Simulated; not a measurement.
# Layer-resolved density of states of CO/Li(100)

The density of states of CO/Li(100), projected onto the atoms of each layer (r²SCAN, 5 × 5 k-points in the plane). Symbols along the top name the layers, the dashed line is the Fermi level. The brightest or darkest 1 % of values share one colour.

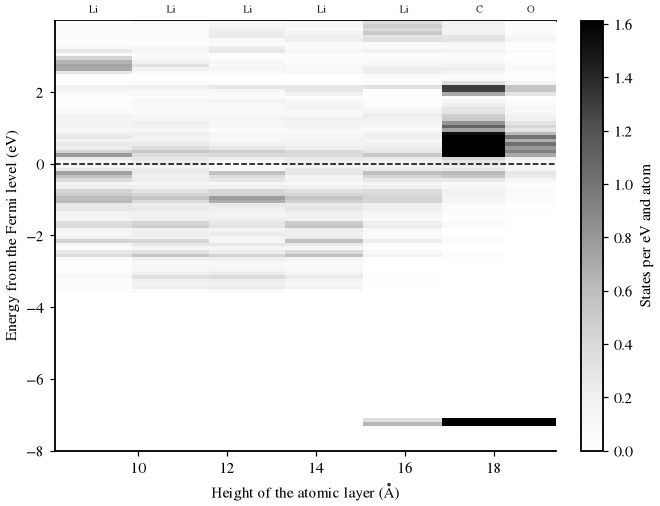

Within 1 eV of the Fermi level the C layer at 17.7 Å has the most states, 0.88 per eV and atom, and the Li layer at 14.1 Å the fewest, 0.24. There is one CO to 24.4 Å² of surface. CO sits on the upper face alone, at bridge sites; whether it would rather sit elsewhere isn't told here. The lower face is bare.

Values given without a source come from calculations.

Measured cost: 10 min on 4 threads of Arm Neoverse V1, shared host (relaxation of atoms and DOS, r2SCAN, Li10CO, 24 atoms, k-mesh 5×5×1, cutoff 500 eV).
